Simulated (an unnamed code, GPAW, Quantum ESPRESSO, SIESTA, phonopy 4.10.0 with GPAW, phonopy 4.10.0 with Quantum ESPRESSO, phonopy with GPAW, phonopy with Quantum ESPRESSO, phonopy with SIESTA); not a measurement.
**BiB (Fm-3m): phonons from several programs**

Wanted: supercells of BiB (Fm-3m) of one size, with several sources of forces.

Calculated with Quantum ESPRESSO 7.5; DFT LDA, scalar-relativistic, plane waves, JTH PAW pseudopotentials (first level).

The structure was built from a prototype and need not be the compound's stable phase.

## 1. The structure

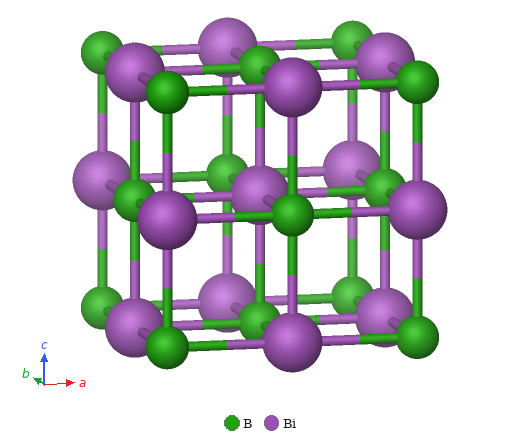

The starting structure, seen slightly off an axis (boron green, bismuth purple). This picture shows the conventional cell, with its axes. Some periodic images of atoms are drawn too.

## 2. A first look

A cheap run with smearing and empty bands tells whether the crystal has a gap, which sets the smearing width and the k meshes later on.

This step: DFT LDA, scalar-relativistic, plane waves, PAW; PAW set soft_1 (unnamed code).

Input file input.yaml:

```yaml
crystal:
  lattice:
    - [0.0, 2.6, 2.6]
    - [2.6, 0.0, 2.6]
    - [2.6, 2.6, 0.0]
  atoms:
    - { symbol: B, position: [0.0, 0.0, 0.0] }
    - { symbol: Bi, position: [0.5, 0.5, 0.5] }
kpoints:
  mp_grid: { grid: [6, 6, 6] }
hamiltonian:
  xc: lda
  pseudopotentials: { kind: paw, paw: { folder: soft_1 }, xc_functional: pbe }
scf:
  occupations: { method: gaussian, width: 0.1 }
output:
  forces: true
  stress: true
  eigenvalues: true
```

Started as:

```console
$ dft run input.yaml --threads 4 --pin off --max-ram 17408MiB --backend cpu --events-out ev --progress --plain --runs-dir out
```

Numbers of over 12 decimals in the logs are rounded to 6 here.

What it wrote:

```text
Engine: dft, x86_64-unknown-linux-gnu
Pseudopotentials: kind: paw
Pseudopotential: B, paw, valence charge 3, recommended cutoff 420 eV (normal), soft_1/B.paw
Pseudopotential: Bi, paw, valence charge 15, recommended cutoff 420 eV (normal), soft_1/Bi.paw
Functional definition: SPW92
  exchange = slater_x
  correlation = pw_c
Crystal: 2 atoms, lattice volume = 35.152 Å³
Basis set: ecut = 420 eV, 701 PW (Γ)
Bands: 13, of which v1, the nominal top of the filled ones, is band 9 counted from 1 (8 counted from 0)
Symmetry: 48 space group operations
Space group: Fm-3m (ITA 225), of the structure as read, at distance tolerance 3.3e-5 Å
k-points: 16 of 216
Non-local potential: B, projectors of the file, l = 0: 2, l = 1: 2, l = 2: 1
Non-local potential: Bi, projectors of the file, l = 0: 2, l = 1: 2, l = 2: 2, l = 3: 1
PAW form: soft (Blöchl's): semilocal exchange-correlation on the pseudo side does not see the compensation charge
[...]
E_ewald      = -1621.252879
  E_core_change = 0.041013  (= ΣΔE_core)
  E_smearing   = -0.005227  (= −TS)
  E_closure    = -0.000000  (closes the sum)
  Σ components = -12235.208819   (vs F -12235.208819, Δ=0.00e0)
--- Forces (eV/Å), atoms counted from 1 ---
  atom   1  B     -0.00000000     0.00000000     0.00000000
  atom   2  Bi     0.00000000     0.00000000     0.00000000
  max |Σ_I F_I| component: 2.02e-29 eV/Å
--- Stress (GPa, compression-positive) ---
       -1.235041       0.000000      -0.000000
       -0.000000      -1.235041       0.000000
        0.000000       0.000000      -1.235041
  P = ⅓ Tr σ = -1.2350 GPa (-12.350 kbar)
--- Band table (eV; the first three rows and the last of 16) ---
  k-point 0: bands = [... 5 lower, -2.0737, 12.2906, 12.2906, 12.2906, 12.8767, 19.1349, 19.1349, 19.1350]
  k-point 1: bands = [... 5 lower, -1.6325, 9.3470, 12.4041, 12.4041, 14.6123, 17.5570, 17.6774, 17.6774]
  k-point 2: bands = [... 5 lower, -0.3762, 5.9475, 12.8330, 12.8330, 15.1418, 15.5775, 15.5775, 16.1046]
  k-point 15: bands = [... 5 lower, 1.9939, 6.5588, 6.6516, 8.2391, 12.8897, 18.0337, 18.1830, 20.7461]
[key lines of the parts left out:]
SCF converged after 6 iterations
Free energy (F): -12235.208819 eV
Fermi energy:    12.401289 eV
```

Wall time 0.18 s (4 threads of AMD EPYC 9R45, shared host); peak memory 0.3 GiB; 0.37 s of CPU time.

Numbers from this step:

```yaml
pressure: -1.235 GPa
volume_per_atom: 17.58 Å³
gap_on_the_k_mesh: 0 eV
```

No gap opens on this mesh, so smearing is kept; the start stands at -1.2 GPa.

## 3. The level's own cell, Quantum ESPRESSO LDA

A level has its own equilibrium cell, which is sought here; levels that aren't relaxed below take the first one's cell. Plane waves with JTH PAW potentials: the basis doesn't move with the atoms and converges with the cutoff.

This step: DFT LDA, scalar-relativistic, plane waves, JTH PAW pseudopotentials (Quantum ESPRESSO 7.5).

Input file relax.py:

```python
import os
import numpy as np
from ase.io import read, write
from ase.calculators.espresso import Espresso, EspressoProfile
from ase.constraints import FixSymmetry
from ase.optimize import BFGS
from ase.filters import FrechetCellFilter

def calculator(label):
    return Espresso(profile=EspressoProfile(command='mpirun -n 4 pw.x -nk 4', pseudo_dir=os.path.abspath('pseudo')), directory=label,
                    pseudopotentials={'B': 'B.upf', 'Bi': 'Bi.upf'}, kpts=(14, 14, 14),
                    input_data=dict(ecutwfc=54.0, ecutrho=270.0, occupations='smearing', smearing='fd', degauss=0.00735, conv_thr=1e-10,
                                    mixing_beta=0.7, electron_maxstep=200, tprnfor=True, tstress=True))

atoms = read('POSCAR')
atoms.set_constraint(FixSymmetry(atoms, symprec=1e-3))
atoms.calc = calculator('relax')
opt = BFGS(FrechetCellFilter(atoms), trajectory='relax.traj')
if not opt.run(fmax=0.002, steps=80):
    raise RuntimeError('relaxation not converged')
print('cell', atoms.cell.cellpar().round(4), 'volume per atom', round(atoms.get_volume() / len(atoms), 4))
```

Input file POSCAR:

```
B  Bi
 1.0000000000000000
     0.0000000000000000    2.6000000000000001    2.6000000000000001
     2.6000000000000001    0.0000000000000000    2.6000000000000001
     2.6000000000000001    2.6000000000000001    0.0000000000000000
 B   Bi 
   1   1
Direct
  0.0000000000000000  0.0000000000000000 -0.0000000000000000
  0.5000000000000000  0.5000000000000000  0.5000000000000000
```

Started as:

```console
$ python relax.py
```

What it wrote:

```text
[clock times left out]
Step          Energy          fmax
BFGS:    0   -12168.640652        0.222117
BFGS:    1   -12168.642079        0.174068
BFGS:    2   -12168.643249        0.003773
BFGS:    3   -12168.643302        0.000537
cell [ 3.6505  3.6505  3.6505 60.     60.     60.    ] volume per atom 17.1998
```

Relaxation path:

```tsv
step	energy less that of the first step (eV)	volume (Å³)
1	0.0000	35.15
2	-0.0014	34.99
3	-0.0026	34.39
4	-0.0027	34.40
```

```tsv
conventional cell, symmetrised	before	after	change
a (Å)	5.200	5.163	-0.7 %
b (Å)	5.200	5.163	-0.7 %
c (Å)	5.200	5.163	-0.7 %
volume (Å³/atom)	17.58	17.20	-2.1 %
```

The relaxed structure:

```xyz
2
Lattice="0.0000 2.5813 2.5813 2.5813 0.0000 2.5813 2.5813 2.5813 0.0000" Properties=species:S:1:pos:R:3 pbc="T T T"
B     0.0000    0.0000    0.0000
Bi    2.5813    2.5813    2.5813
```

Numbers from this step:

```yaml
volume_per_atom: 17.20 Å³
```

The cutoff is raised for this step, since the stress converges more slowly than the forces and a low one would shrink the cell.

## 4. Displaced cells, Quantum ESPRESSO LDA (own cell)

Moving one atom of a 2×2×2 supercell by 0.02 Å and reading all forces gives a row of force constants; symmetry keeps the number of cells small.

Input file forces.py:

```python
import os
import numpy as np
from ase.io import read, write
from ase.calculators.espresso import Espresso, EspressoProfile
from glob import glob

def calculator(label):
    return Espresso(profile=EspressoProfile(command='mpirun -n 4 pw.x -nk 4', pseudo_dir=os.path.abspath('pseudo')), directory=label,
                    pseudopotentials={'B': 'B.upf', 'Bi': 'Bi.upf'}, kpts=(6, 6, 6),
                    input_data=dict(ecutwfc=40.0, ecutrho=200.0, occupations='smearing', smearing='fd', degauss=0.00735, conv_thr=1e-10,
                                    mixing_beta=0.7, electron_maxstep=200, tprnfor=True, tstress=False))

forces = []
for name in sorted(glob('POSCAR-*')):
    atoms = read(name, format='vasp')
    atoms.calc = calculator(name.replace('POSCAR', 'disp'))
    forces.append(atoms.get_forces())
    print(name, 'energy', round(atoms.get_potential_energy(), 6), 'eV  largest force', round(float(abs(forces[-1]).max()), 5), 'eV/A', flush=True)
np.save('forces.npy', np.array(forces))
```

Input file POSCAR:

```
B  Bi
 1.0000000000000000
     0.0000000000000000    2.5813155999999977    2.5813155999999982
     2.5813155999999990    0.0000000000000000    2.5813155999999986
     2.5813155999999990    2.5813155999999982    0.0000000000000000
 B   Bi 
   1   1
Direct
  0.0000000000000000  0.0000000000000000  0.0000000000000000
  0.4999999999999999  0.5000000000000000  0.5000000000000000
```

Input file displace.py:

```python
import phonopy
from phonopy.interface.calculator import read_crystal_structure, write_supercells_with_displacements

cell, info = read_crystal_structure('POSCAR', interface_mode='vasp')
ph = phonopy.Phonopy(cell, supercell_matrix=[2, 2, 2], primitive_matrix='P')
ph.generate_displacements(distance=0.02)
write_supercells_with_displacements('vasp', ph.supercell, ph.supercells_with_displacements)
ph.save('phonopy_disp.yaml')
print(len(ph.supercells_with_displacements), 'displaced supercells of', len(ph.supercell), 'atoms')
```

Started as:

```console
$ python displace.py
$ python forces.py
```

What it wrote:

```text
POSCAR-001 energy -97348.935931 eV  largest force 0.04891 eV/A
POSCAR-002 energy -97348.935494 eV  largest force 0.07986 eV/A
```

The largest force components lie between 0.049 and 0.080 eV/Å. The forces are taken at 40 Ry, well under the cutoff of the relaxation, so they carry a larger basis error.

## 5. Force constants by phonopy, Quantum ESPRESSO LDA (own cell)

Forces over shifts give the constants, symmetry fills in the rest, and the drift of the forces is removed so that the acoustic modes vanish at Γ. Only wavevectors that fit the supercell are exact.

Input file phonons.py:

```python
import numpy as np
import phonopy

ph = phonopy.load('phonopy_disp.yaml', produce_fc=False, is_nac=False)
f = np.load('forces.npy')
ph.forces = f - f.mean(axis=1, keepdims=True)
ph.produce_force_constants()
ph.symmetrize_force_constants()
ph.run_mesh([2, 2, 2], is_gamma_center=True)
for q, w, x in zip(ph.mesh.qpoints, ph.mesh.weights, ph.mesh.frequencies):
    print('q', np.round(q, 4), 'weight', w, 'THz', np.round(x, 3))
ph.run_mesh([15, 15, 15], is_gamma_center=True)
ph.run_thermal_properties(temperatures=[100, 300], cutoff_frequency=0.05)
for t, F, S, C in zip(*ph.thermal_properties.thermal_properties):
    print(f'T {t:.0f} K  F {F:.3f} kJ/mol  S {S:.3f} J/K/mol  Cv {C:.3f} J/K/mol')
```

Started as:

```console
$ python phonons.py
```

What it wrote:

```text
q [0. 0. 0.] weight 1 THz [-0.    -0.     0.     7.192  7.192  7.192]
q [-0.5  0.   0. ] weight 4 THz [ 1.831  1.831  3.552  8.473  8.473 11.429]
q [-0.5 -0.5  0. ] weight 3 THz [2.061 2.061 3.454 8.137 8.137 9.077]
T 100 K  F 5.576 kJ/mol  S 26.458 J/K/mol  Cv 29.096 J/K/mol
T 300 K  F -4.441 kJ/mol  S 69.054 J/K/mol  Cv 45.777 J/K/mol
```

Worked out from the results:

| Quantity | Value |
| --- | --- |
| share of modes beyond 3i cm⁻¹ on the dense interpolated mesh | 0 |
| mean frequency | 186.5 cm⁻¹ |
| Debye temperature (second moment) | 403 K |
| logarithmic mean frequency | 148.2 cm⁻¹ |
| lowest frequency on the path | 0 cm⁻¹ |
| highest optical zone-centre mode (no LO-TO term) | 239.9 cm⁻¹ |
| lowest optical zone-centre mode | 239.9 cm⁻¹ |
| lowest mode on the q mesh (acoustic ones at the zone centre apart) | 61.08 cm⁻¹ |
| zero-point energy per atom | 34.69 meV |
| heat capacity at 300 K | 22.89 J/(mol atoms K) |
| vibrational entropy at 300 K | 34.54 J/(mol atoms K) |

No LO-TO term; unit eigenvectors of the mass-weighted matrix. Modes at Γ, with each element's share of the kinetic energy:

```tsv
mode	frequency (cm⁻¹)	symmetry	B %	Bi %
1	0.0	T1u	5	95
2	0.0	T1u	5	95
3	0.0	T1u	5	95
4	239.9	T1u	95	5
5	239.9	T1u	95	5
6	239.9	T1u	95	5
```

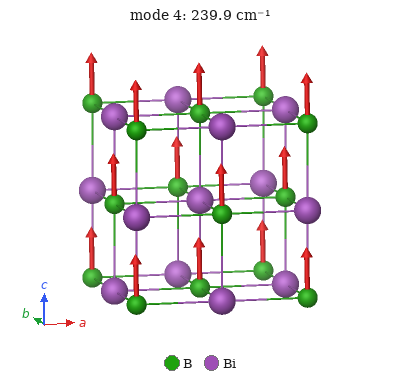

Displacement patterns of mode 4 at Γ; arrows are exaggerated. Some periodic images of atoms are drawn too.

Frequencies (cm⁻¹) at each irreducible wavevector; negative means imaginary. Frequencies by wavevector:

```tsv
q (fractions)	star	mode 1	mode 2	mode 3	mode 4	mode 5	mode 6
0 0 0	1	0	0	0	239.9	239.9	239.9
-0.5 0 0	4	61.08	61.08	118.5	282.6	282.6	381.2
-0.5 -0.5 0	3	68.74	68.74	115.2	271.4	271.4	302.8
```

Phonopy, no LO-TO term. Phonon branches along the path, in cm⁻¹:

```tsv
point	branch 1	branch 2	branch 3	branch 4	branch 5	branch 6
Γ	0	0	0	240	240	240
X	69	69	115	271	271	303
U	70	92	105	271	308	310
jump to K	70	92	105	271	308	310
Γ	0	0	0	240	240	240
L	61	61	118	283	283	381
W	82	96	96	285	304	304
X	69	69	115	271	271	303
```

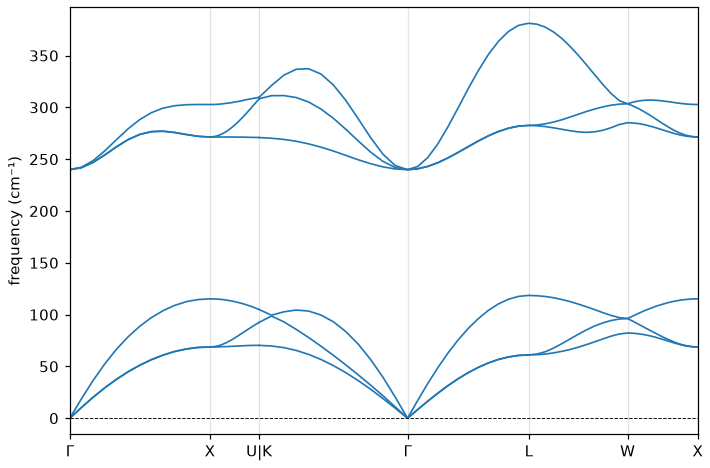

Phonon branches along the path.

The phonon density of states has structure finer than the step of the table below, so its rows give means over 25 cm⁻¹, whole bins alone (the curve runs from -10 to 402 cm⁻¹). Peaks (cm⁻¹: height): B 274.9: 0.0833; Bi 67.7: 0.0716, 106.6: 0.0616.

Phonopy on the run's constants, 19x19x19 mesh, Gaussian sigma 2.9 cm-1. Table of phonon density of states by wavenumber; means over each step; values in 1/cm⁻¹/cell:

```tsv
wavenumber (cm⁻¹)	B	Bi
25	1.3e-4	0.00341
50	4.0e-4	0.0246
75	5.1e-4	0.0494
100	1.8e-4	0.0364
125	1.3e-5	0.00487
150	0	0
175	0	0
200	0	0
225	3.6e-5	1.6e-6
250	0.00818	2.1e-4
275	0.0522	6.4e-4
300	0.0292	2.8e-4
325	0.0165	6.8e-5
350	0.00982	1.9e-5
375	0.00285	1.8e-6
```

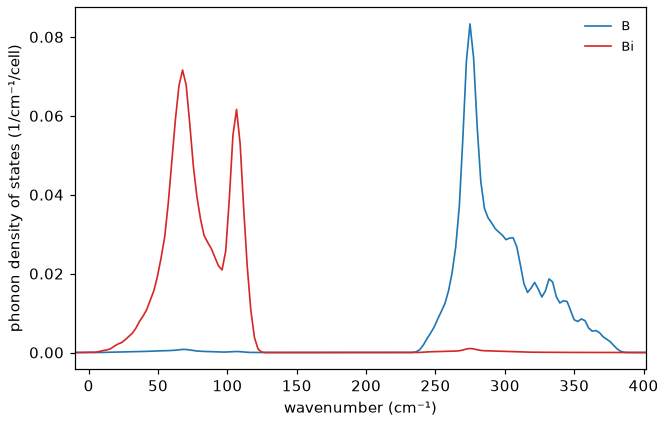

Phonon density of states, plotted against wavenumber.

Harmonic thermodynamic functions per atom, summed by phonopy over a mesh off the zone centre; melting is ignored. Thermodynamic functions:

```tsv
T (K)	F_vib (meV/atom)	S (J/mol-atom/K)	C_V (J/mol-atom/K)
0	34.69	0	0
50	33.76	5.376	8.505
100	28.88	13.24	14.55
200	8.37	25.64	20.81
300	-23.06	34.54	22.89
400	-62.49	41.26	23.74
500	-108.1	46.61	24.16
600	-158.8	51.04	24.39
700	-213.7	54.81	24.54
800	-272.2	58.09	24.63
900	-334	61	24.7
1000	-398.6	63.6	24.74
```

The lowest mode on the 2×2×2 mesh, acoustic ones at Γ apart, lies at 61 cm⁻¹.

## 6. The level's own cell, GPAW LDA

A level has its own equilibrium cell, which is sought here; levels that aren't relaxed below take the first one's cell. Plane waves don't move with the atoms and converge with the cutoff; the PAW setups add fixed atomic parts.

This step: DFT LDA, scalar-relativistic, plane waves, GPAW PAW setups (GPAW 26.7.0).

Input file relax.py:

```python
import os
import numpy as np
from ase.io import read, write
from gpaw import GPAW, PW, FermiDirac
from ase.constraints import FixSymmetry
from ase.optimize import BFGS
from ase.filters import FrechetCellFilter

def calculator(label):
    return GPAW(mode=PW(850), xc='LDA', kpts={'size': (14, 14, 14), 'gamma': True}, occupations=FermiDirac(0.1),
                convergence={'forces': 1e-4, 'density': 1e-7}, maxiter=200, txt=label + '.txt')

atoms = read('POSCAR')
atoms.set_constraint(FixSymmetry(atoms, symprec=1e-3))
atoms.calc = calculator('relax')
opt = BFGS(FrechetCellFilter(atoms), trajectory='relax.traj')
if not opt.run(fmax=0.002, steps=80):
    raise RuntimeError('relaxation not converged')
print('cell', atoms.cell.cellpar().round(4), 'volume per atom', round(atoms.get_volume() / len(atoms), 4))
```

POSCAR is that of step 4.

Started as:

```console
$ mpirun -n 4 gpaw python relax.py
```

What it wrote:

```text
[clock times left out]
Step          Energy          fmax
BFGS:    0      -10.546588        0.010007
BFGS:    1      -10.546589        0.007769
BFGS:    2      -10.546582        0.000002
cell [ 3.6494  3.6494  3.6494 60.     60.     60.    ] volume per atom 17.1833
cell [ 3.6494  3.6494  3.6494 60.     60.     60.    ] volume per atom 17.1833
cell [ 3.6494  3.6494  3.6494 60.     60.     60.    ] volume per atom 17.1833
cell [ 3.6494  3.6494  3.6494 60.     60.     60.    ] volume per atom 17.1833
```

Little changed from the start: no atom moved by 0.005 Å and no cell edge by 0.1 %.

Worked out from the results:

| Property | Result |
| --- | --- |
| volume per atom | 17.18 Å³ |

Its volume is 0.1 % below that of the first level. The cutoff is raised for this step, since the stress converges more slowly than the forces and a low one would shrink the cell.

## 7. Forces on displaced supercells, GPAW LDA (own cell)

Input file forces.py:

```python
import os
import numpy as np
from ase.io import read, write
from gpaw import GPAW, PW, FermiDirac
from glob import glob
from ase.parallel import parprint, world

def calculator(label):
    return GPAW(mode=PW(650), xc='LDA', kpts={'size': (6, 6, 6), 'gamma': True}, occupations=FermiDirac(0.1),
                convergence={'forces': 1e-4, 'density': 1e-7}, maxiter=200, txt=label + '.txt')

forces = []
for name in sorted(glob('POSCAR-*')):
    atoms = read(name, format='vasp')
    atoms.calc = calculator(name.replace('POSCAR', 'disp'))
    forces.append(atoms.get_forces())
    parprint(name, 'energy', round(atoms.get_potential_energy(), 6), 'eV  largest force', round(float(abs(forces[-1]).max()), 5), 'eV/A', flush=True)
if world.rank == 0:
    np.save('forces.npy', np.array(forces))
```

Input file POSCAR:

```
B  Bi
 1.0000000000000000
     0.0000000000000000    2.5804905000000002    2.5804905000000002
     2.5804905000000011    0.0000000000000000    2.5804905000000007
     2.5804905000000011    2.5804905000000002    0.0000000000000000
 B   Bi 
   1   1
Direct
  0.0000000000000000  0.0000000000000000 -0.0000000000000000
  0.5000000000000000  0.5000000000000000  0.5000000000000000
```

displace.py is that of step 4.

Started as:

```console
$ python displace.py
$ mpirun -n 4 gpaw python forces.py
```

What it wrote:

```text
POSCAR-001 energy -84.172951 eV  largest force 0.04778 eV/A
POSCAR-002 energy -84.172512 eV  largest force 0.07878 eV/A
```

Worked out from the results:

| Property | Result |
| --- | --- |
| net force left over, by displaced cell | 0, 0 eV/Å |

The largest force components lie between 0.048 and 0.079 eV/Å. The forces are taken at 650 eV, well under the cutoff of the relaxation, so they carry a larger basis error.

## 8. From forces to phonons, GPAW LDA (own cell)

phonons.py is that of step 5.

Started as:

```console
$ python phonons.py
```

What it wrote:

```text
q [0. 0. 0.] weight 1 THz [-0.    -0.     0.     7.005  7.005  7.005]
q [-0.5  0.   0. ] weight 4 THz [ 1.806  1.806  3.55   8.357  8.357 11.357]
q [-0.5 -0.5  0. ] weight 3 THz [2.077 2.077 3.452 8.012 8.012 9.024]
T 100 K  F 5.500 kJ/mol  S 26.619 J/K/mol  Cv 29.308 J/K/mol
T 300 K  F -4.573 kJ/mol  S 69.399 J/K/mol  Cv 45.861 J/K/mol
```

Numbers from this step:

```
mean frequency                                                     : 184.6 cm⁻¹
Debye temperature (second moment)                                  : 399 K
logarithmic mean frequency                                         : 147 cm⁻¹
highest optical zone-centre mode (no LO-TO term)                   : 233.7 cm⁻¹
lowest optical zone-centre mode                                    : 233.7 cm⁻¹
lowest mode on the q mesh (acoustic ones at the zone centre apart) : 60.23 cm⁻¹
zero-point energy per atom                                         : 34.33 meV
heat capacity at 300 K                                             : 22.93 J/(mol atoms K)
vibrational entropy at 300 K                                       : 34.72 J/(mol atoms K)
```

No LO-TO term; unit eigenvectors of the mass-weighted matrix. The modes at Γ (shares of kinetic energy by element, %):

```tsv
mode	frequency (cm⁻¹)	symmetry	B %	Bi %
1	0.0	T1u	5	95
2	0.0	T1u	5	95
3	0.0	T1u	5	95
4	233.7	T1u	95	5
5	233.7	T1u	95	5
6	233.7	T1u	95	5
```

Frequencies (cm⁻¹) at each irreducible wavevector; negative means imaginary. Frequencies by wavevector:

```tsv
q (fractions)	star	mode 1	mode 2	mode 3	mode 4	mode 5	mode 6
0 0 0	1	0	0	0	233.7	233.7	233.7
-0.5 0 0	4	60.23	60.23	118.4	278.7	278.7	378.8
-0.5 -0.5 0	3	69.27	69.27	115.2	267.2	267.2	301
```

Phonopy, no LO-TO term. Phonon branches along the path, in cm⁻¹:

```tsv
point	branch 1	branch 2	branch 3	branch 4	branch 5	branch 6
Γ	0	0	0	234	234	234
X	69	69	115	267	267	301
U	70	92	105	267	305	307
jump to K	70	92	105	267	305	307
Γ	0	0	0	234	234	234
L	60	60	118	279	279	379
W	82	96	96	282	301	301
X	69	69	115	267	267	301
```

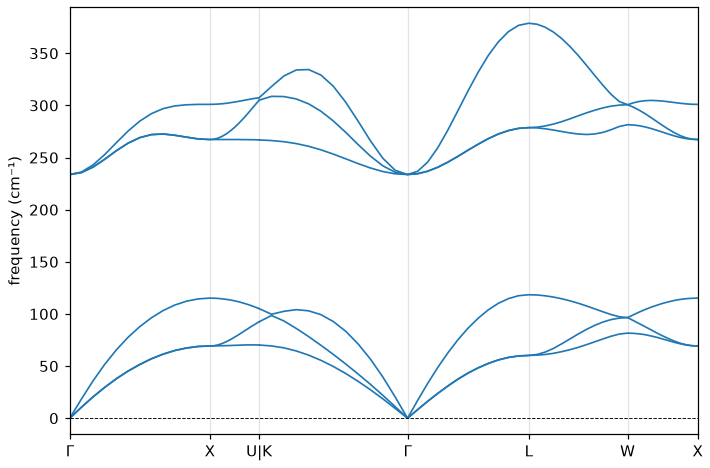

Phonon branches along the path.

The phonon density of states has structure finer than the step of the table below, so its rows give means over 25 cm⁻¹, whole bins alone (the curve runs from -10 to 399 cm⁻¹). Peaks (cm⁻¹: height): B 270.6: 0.083; Bi 67.2: 0.0695, 105.9: 0.0611.

Phonopy on the run's constants, 19x19x19 mesh, Gaussian sigma 2.9 cm-1. Table of phonon density of states by wavenumber; means over each step; values in 1/cm⁻¹/cell:

```tsv
wavenumber (cm⁻¹)	B	Bi
25	1.3e-4	0.00349
50	3.8e-4	0.0255
75	4.7e-4	0.0485
100	1.5e-4	0.0364
125	1.1e-5	0.00489
150	0	0
175	0	0
200	0	0
225	4.2e-4	2.0e-5
250	0.0126	2.7e-4
275	0.0523	5.9e-4
300	0.0263	2.0e-4
325	0.0160	5.3e-5
350	0.00892	1.6e-5
375	0.00229	1.6e-7
```

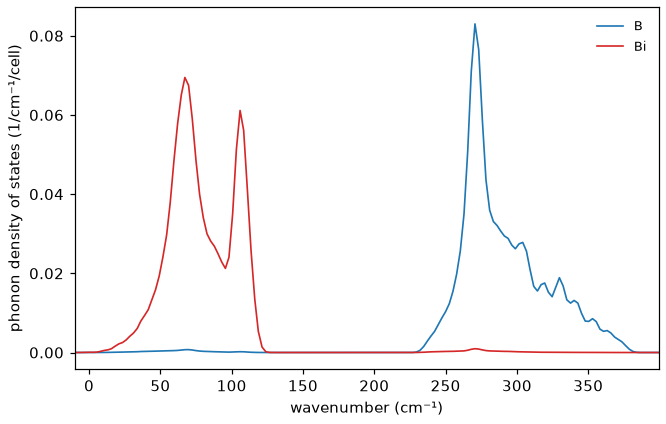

Phonon density of states, plotted against wavenumber.

Harmonic thermodynamic functions per atom, summed by phonopy over a mesh off the zone centre; melting is ignored. Thermodynamic functions:

```tsv
T (K)	F_vib (meV/atom)	S (J/mol-atom/K)	C_V (J/mol-atom/K)
0	34.33	0	0
50	33.4	5.407	8.538
100	28.49	13.32	14.66
200	7.86	25.79	20.88
300	-23.74	34.72	22.93
400	-63.36	41.44	23.77
500	-109.2	46.8	24.18
600	-160	51.23	24.41
700	-215.1	55	24.55
800	-273.9	58.28	24.64
900	-335.8	61.19	24.7
1000	-400.6	63.8	24.75
```

The highest mode goes from 381.2 cm⁻¹ in the first level to 378.8 cm⁻¹, in a cell 0.1 % smaller.

(Continued in part 2 of 2.)

[Host names and launcher messages were left out of these logs when they were recorded.]

[Logs are printed without paths, hosts, clocks, repeated set-up lines and the standing remarks that a program may print on its own settings, such as how far it seeks lower states.]

[Hosts, paths, dates, database ids (printed as entryN), source tags and the programs' standing remarks are cut or masked in the printed files.]
